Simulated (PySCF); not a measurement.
**C6H4BF4−: NMR shifts and electronic excitations in gas and solvents**

Aim: compute the NMR shifts and electronic excitations of C6H4BF4− (`Fc1cc[b-](C(F)(F)F)cc1`), and see what a dielectric continuum does where one was used.

Programs: PySCF 2.14.0, with density-fitted response routines of our own. Each step states its level of theory. These are calculated values for one molecule, in the gas phase or a continuum, unless marked as measured. Atoms count from 0, in the outputs and in this text.

## (1) Starting geometry

15 atoms, charge -1, multiplicity 1; geometry from: GFN2-xTB.

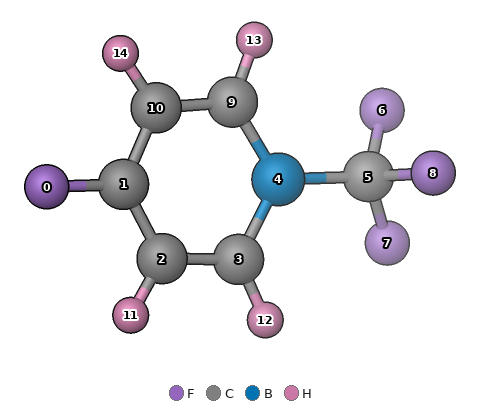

As it starts; fluorine purple, carbon grey, boron blue, hydrogen pink, atoms numbered.

## (2) Geometry optimisation at PBE0-D3(BJ)/def2-SVP

The job: settings as JSON, then the geometry in Å.

```
{"job": {"xc": "PBE0", "basis": "def2-SVP", "d3": "d3bj", "grid": 1, "kind": "geom"}, "charge": -1, "multiplicity": 1}
F      3.438575    -0.268546    -0.415130
C      2.059825    -0.160197    -0.254446
C      1.527120     1.102502    -0.072620
C      0.162286     1.261914     0.093378
B     -0.718335     0.057681     0.072030
C     -2.318461     0.181040     0.289117
F     -3.070814    -0.777754    -0.333793
F     -2.879828     1.353690    -0.138630
F     -2.718596     0.096892     1.599762
C     -0.062540    -1.267025    -0.131260
C      1.311580    -1.322201    -0.288010
H      2.208591     1.947827    -0.064325
H     -0.189255     2.281995     0.229613
H     -0.589085    -2.217871    -0.169691
H      1.834523    -2.261957    -0.437908
```

Launch:

```console
OMP_NUM_THREADS=1 python probes_run.py task.json out
```

The driver reads the jobs from task.json and runs them one after another.

The log of the run:

```text
step   0  E = -654.18226245  max force = 0.028793
step   1  E = -654.18426387  max force = 0.005090
step   2  E = -654.18435764  max force = 0.001510
step   3  E = -654.18438782  max force = 0.000984
step   4  E = -654.18440237  max force = 0.000741
step   5  E = -654.18440944  max force = 0.000472
step   6  E = -654.18441455  max force = 0.001024
step   7  E = -654.18442252  max force = 0.000993
step   8  E = -654.18443556  max force = 0.000417
optimisation converged
```

Wall time 5.2 min (1 thread, shared host).

Step by step:

```csv
step,energy from step 0 (eV),largest force component (eV/Å)
0,0.0000,1.4806
1,-0.0545,0.2617
2,-0.0570,0.0776
3,-0.0578,0.0506
4,-0.0582,0.0381
5,-0.0584,0.0243
6,-0.0586,0.0527
7,-0.0588,0.0511
8,-0.0591,0.0214
```

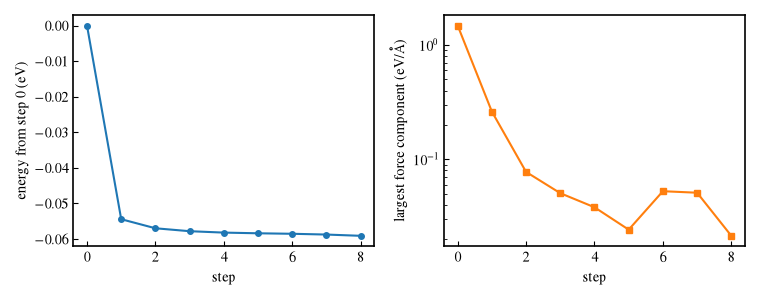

Energy and force, step by step.

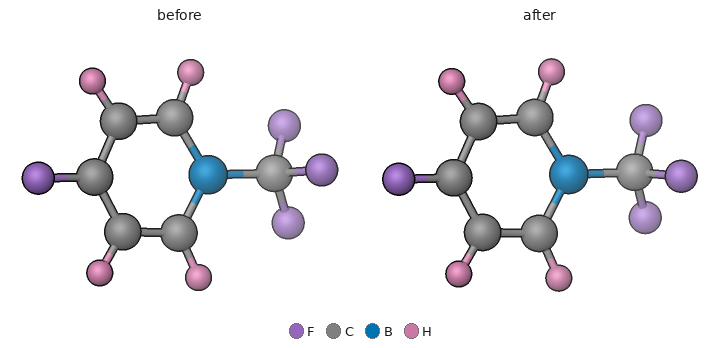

Before and after, at one scale.

Close pairs (by a distance rule), those that changed most:

```csv
bond,before (Å),after (Å),change (Å)
F0–C1,1.392,1.364,-0.028
C2–C3,1.384,1.398,+0.014
C9–C10,1.384,1.398,+0.014
C3–B4,1.492,1.506,+0.014
B4–C5,1.619,1.607,-0.013
B4–C9,1.492,1.504,+0.012
C2–H11,1.086,1.098,+0.012
C10–H14,1.086,1.098,+0.012
```

The next job starts from the end point, and lists it.

```csv
at the end point,value
point group (found at 0.08 Å tolerance),C1
"rotational constants (GHz, main isotopes)","2.759, 0.557, 0.504"
```

## (3) Nuclear shieldings: PBE0/pcSseg-1 in acetone

The job: settings as JSON, then the geometry in Å.

```
{"job": {"kind": "nmr", "xc": "PBE0", "basis": "pcSseg-1", "solvent": "acetone", "pop": true}, "charge": -1, "multiplicity": 1}
F      3.433042    -0.243307    -0.402161
C      2.081120    -0.145035    -0.248142
C      1.519793     1.120087    -0.089884
C      0.139413     1.276200     0.068319
B     -0.743343     0.056484     0.068252
C     -2.331518     0.157590     0.291144
F     -3.034269    -0.902209    -0.192747
F     -2.909463     1.246508    -0.284255
F     -2.695923     0.235371     1.604277
C     -0.060708    -1.272191    -0.110188
C      1.328133    -1.316241    -0.261570
H      2.209639     1.974198    -0.100151
H     -0.231612     2.303702     0.180110
H     -0.594011    -2.231222    -0.138429
H      1.875686    -2.257772    -0.399347
```

Level: GIAO PBE0/pcSseg-1 NMR shielding, non-relativistic, IEF-PCM acetone.

The log of the run:

```text
coarse grid: 14432 points
cycle   1  E = -654.4019280692  dE =  1.605e+00  |g| = 9.997e-01  |ddm| = 3.667e+00
cycle   2  E = -654.2737694467  dE =  1.282e-01  |g| = 1.354e+00  |ddm| = 1.501e+00
cycle   3  E = -654.5919484694  dE = -3.182e-01  |g| = 9.366e-02  |ddm| = 8.390e-01
cycle   4  E = -654.5938085622  dE = -1.860e-03  |g| = 3.768e-02  |ddm| = 1.163e-01
cycle   5  E = -654.5941302761  dE = -3.217e-04  |g| = 1.026e-02  |ddm| = 3.781e-02
cycle   6  E = -654.5941525723  dE = -2.230e-05  |g| = 4.375e-03  |ddm| = 1.225e-02
cycle   7  E = -654.5941569827  dE = -4.410e-06  |g| = 5.444e-04  |ddm| = 3.679e-03
final grid: 146360 points
cycle   8  E = -654.6827601167  dE = -5.533e-05  |g| = 9.150e-03  |ddm| = 3.691e-02
cycle   9  E = -654.6827496000  dE =  1.052e-05  |g| = 1.243e-02  |ddm| = 1.597e-02
cycle  10  E = -654.6827783811  dE = -2.878e-05  |g| = 9.723e-04  |ddm| = 8.668e-03
cycle  11  E = -654.6827785435  dE = -1.625e-07  |g| = 2.784e-04  |ddm| = 1.006e-03
cycle  12  E = -654.6827785553  dE = -1.175e-08  |g| = 8.034e-05  |ddm| = 2.743e-04
cycle  13  E = -654.6827785564  dE = -1.136e-09  |g| = 1.998e-05  |ddm| = 8.346e-05
cycle  14  E = -654.6827785565  dE = -7.117e-11  |g| = 8.435e-06  |ddm| = 2.436e-05
converged SCF energy = -654.6827785565

GIAO shielding tensors (ppm)
atom      isotropic    diamagn.    paramagn.     s11        s22        s33       span
  0 F      320.201     478.856    -158.655    277.418    336.081    347.103     69.685
  1 C       22.673     257.341    -234.667    -56.062     48.099     75.983    132.045
  2 C       61.473     254.766    -193.293    -26.181     49.945    160.656    186.837
  3 C       57.751     257.945    -200.194    -65.765     52.638    186.379    252.144
  4 B       79.362     191.541    -112.179     26.105     78.697    133.284    107.179
  5 C       40.489     252.072    -211.583     24.696     40.623     56.147     31.451
  6 F      259.186     474.734    -215.548    161.119    268.558    347.883    186.764
  7 F      253.837     474.862    -221.025    159.597    259.793    342.122    182.525
  8 F      237.493     474.768    -237.274    134.243    248.074    330.162    195.918
  9 C       57.922     257.969    -200.047    -65.732     53.465    186.034    251.766
 10 C       61.631     254.819    -193.188    -25.714     50.148    160.460    186.175
 11 H       24.024      29.461      -5.437     20.349     24.516     27.207      6.858
 12 H       24.340      31.546      -7.206     21.738     22.514     28.768      7.030
 13 H       24.373      31.678      -7.305     21.712     22.519     28.889      7.177
 14 H       24.037      29.514      -5.476     20.358     24.540     27.214      6.857
```

Run time: 87 s. Hardware: 1 thread, shared host.

Shifts follow as δ = σ(reference) − σ, with reference shieldings (ppm) from runs at the same level and on the same kind of geometry: 1H TMS 31.24, 13C TMS 185.4, 19F CFCl3 180.4, 11B BF3·OEt2 101.3. The references are single molecules in the same continuum, so shifts against H2O, NH3, PH3, H3PO4 or CFCl3 are not on the usual liquid scales and can be off by tens of ppm. Atoms listed in one row are averaged.

```csv
atoms,environment,σ (ppm),δ (ppm)
C1,aromatic carbon bearing fluorine,22.7,162.8
C5,CF3 carbon,40.5,144.9
"C3, C9",aromatic CH,57.8,127.6
"C2, C10",aromatic CH,61.6,123.9
"H11, H14",hydrogen on an aromatic CH,24.03,7.21
"H12, H13",hydrogen on an aromatic CH,24.36,6.88
"F6, F7, F8",fluorine of a CF3 group,250.2,-69.8
F0,aryl fluorine,320.2,-139.8
B4,"boron bonded to 3 C, in a 6-membered ring",79.4,22.0
```

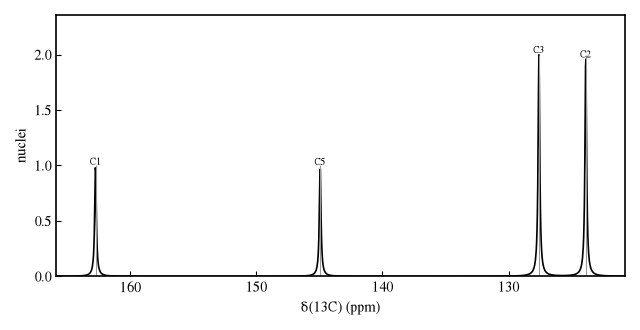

13C lines at the computed shifts, without couplings. Lines are broadened to a width of 0.16 ppm (Lorentzian).

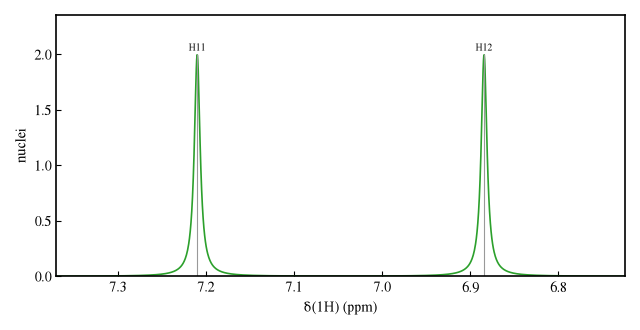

1H lines at the computed shifts, without couplings. Lines are broadened to a width of 0.01 ppm (Lorentzian).

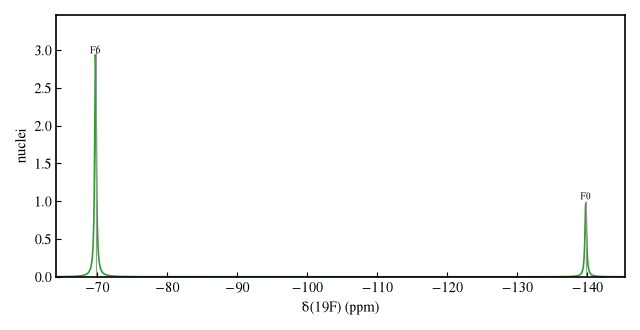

19F lines at the computed shifts, without couplings. Lines are broadened to a width of 0.28 ppm (Lorentzian).

Charges from the same density, by scheme (e):

```csv
atoms,Mulliken,IAO,Hirshfeld,ESP fit
F0,-0.33,-0.32,-0.14,-0.26
C1,0.18,0.21,0.02,0.25
"C2, C10",-0.18,-0.20,-0.11,-0.26
"C3, C9",-0.40,-0.31,-0.19,-0.33
B4,0.31,-0.12,-0.08,-0.23
C5,0.63,0.68,0.17,0.66
"F6, F7, F8",-0.32,-0.32,-0.15,-0.27
```

Hirshfeld charges:

F0 -0.14; C1 0.02; C2 -0.11; C3 -0.19; B4 -0.08; C5 0.17; F6 -0.14; F7 -0.14; F8 -0.15; C9 -0.19; C10 -0.11; H11 0.03; H12 0.01; H13 0.01; H14 0.03

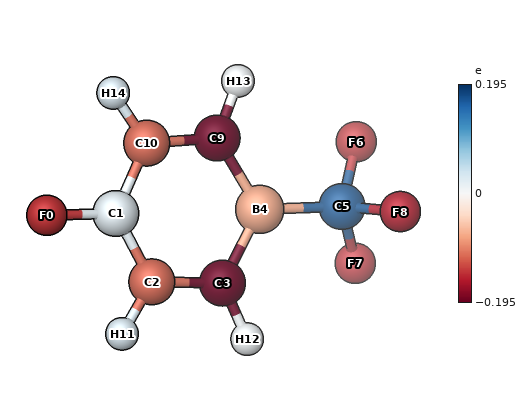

Hirshfeld charges, as colours on the atoms.

Mayer bond orders: F0–C1 0.84, C1–C2 1.43, C2–C3 1.48, C3–B4 1.26, B4–C5 0.86, C5–F6 0.91, C5–F7 0.91, C5–F8 0.90, B4–C9 1.26, C9–C10 1.48, C10–C1 1.43.

Ring of atoms C1, C2, C3, B4, C9, C10: NICS(0) -9.4, NICS(1) -10.0, NICS(1)zz -26.3 ppm (means of both faces).

## (4) Nuclear shieldings: PBE0/pcSseg-1 in water

Settings changed since step 3:

```diff
@@ -1,2 +1,2 @@
-{"job": {"kind": "nmr", "xc": "PBE0", "basis": "pcSseg-1", "solvent": "acetone", "pop": true}, "charge": -1, "multiplicity": 1}
+{"job": {"kind": "nmr", "xc": "PBE0", "basis": "pcSseg-1", "solvent": "water", "pop": false}, "charge": -1, "multiplicity": 1}
 F      3.433042    -0.243307    -0.402161
```

With the program's defaults for keys left out, this is: GIAO PBE0/pcSseg-1 NMR shielding, non-relativistic, IEF-PCM water.

The log of the run:

```text
coarse grid: 14432 points
cycle   1  E = -654.4052969448  dE =  1.602e+00  |g| = 9.991e-01  |ddm| = 3.667e+00
cycle   2  E = -654.2778480888  dE =  1.274e-01  |g| = 1.353e+00  |ddm| = 1.497e+00
cycle   3  E = -654.5949713919  dE = -3.171e-01  |g| = 9.303e-02  |ddm| = 8.345e-01
cycle   4  E = -654.5968125490  dE = -1.841e-03  |g| = 3.717e-02  |ddm| = 1.153e-01
cycle   5  E = -654.5971266139  dE = -3.141e-04  |g| = 9.843e-03  |ddm| = 3.689e-02
cycle   6  E = -654.5971467158  dE = -2.010e-05  |g| = 4.331e-03  |ddm| = 1.175e-02
cycle   7  E = -654.5971510121  dE = -4.296e-06  |g| = 5.463e-04  |ddm| = 3.619e-03
final grid: 146360 points
cycle   8  E = -654.6857500513  dE = -5.540e-05  |g| = 9.138e-03  |ddm| = 3.693e-02
cycle   9  E = -654.6857396784  dE =  1.037e-05  |g| = 1.239e-02  |ddm| = 1.589e-02
cycle  10  E = -654.6857682632  dE = -2.858e-05  |g| = 9.707e-04  |ddm| = 8.612e-03
cycle  11  E = -654.6857684256  dE = -1.624e-07  |g| = 2.759e-04  |ddm| = 1.002e-03
cycle  12  E = -654.6857684372  dE = -1.160e-08  |g| = 7.971e-05  |ddm| = 2.730e-04
cycle  13  E = -654.6857684383  dE = -1.121e-09  |g| = 1.942e-05  |ddm| = 8.283e-05
cycle  14  E = -654.6857684384  dE = -7.321e-11  |g| = 8.086e-06  |ddm| = 2.374e-05
converged SCF energy = -654.6857684384

GIAO shielding tensors (ppm)
atom      isotropic    diamagn.    paramagn.     s11        s22        s33       span
  0 F      319.938     478.833    -158.895    276.871    336.162    346.780     69.909
  1 C       22.627     257.366    -234.739    -56.222     48.154     75.949    132.171
  2 C       61.322     254.775    -193.453    -26.287     49.376    160.877    187.164
  3 C       57.780     258.002    -200.222    -65.740     52.545    186.536    252.277
  4 B       79.391     191.558    -112.167     26.121     78.741    133.310    107.189
  5 C       40.503     252.069    -211.566     24.718     40.658     56.133     31.415
  6 F      259.098     474.728    -215.630    161.011    268.460    347.824    186.814
  7 F      253.753     474.859    -221.106    159.510    259.682    342.066    182.556
  8 F      237.437     474.768    -237.330    134.216    247.966    330.130    195.914
  9 C       57.943     258.025    -200.082    -65.722     53.369    186.183    251.905
 10 C       61.476     254.826    -193.350    -25.827     49.577    160.679    186.507
 11 H       23.994      29.428      -5.434     20.306     24.498     27.179      6.873
 12 H       24.321      31.530      -7.209     21.715     22.504     28.743      7.029
 13 H       24.354      31.663      -7.308     21.689     22.509     28.865      7.176
 14 H       24.007      29.480      -5.473     20.315     24.521     27.186      6.872
```

Run time: 80 s. Hardware: 1 thread, shared host.

Key values: δ C1 162.9, C5 145.0, C3 127.6, C2 124.1, H11 7.24, H12 6.90 ppm (means over like atoms).

[end of part 1 of 2]
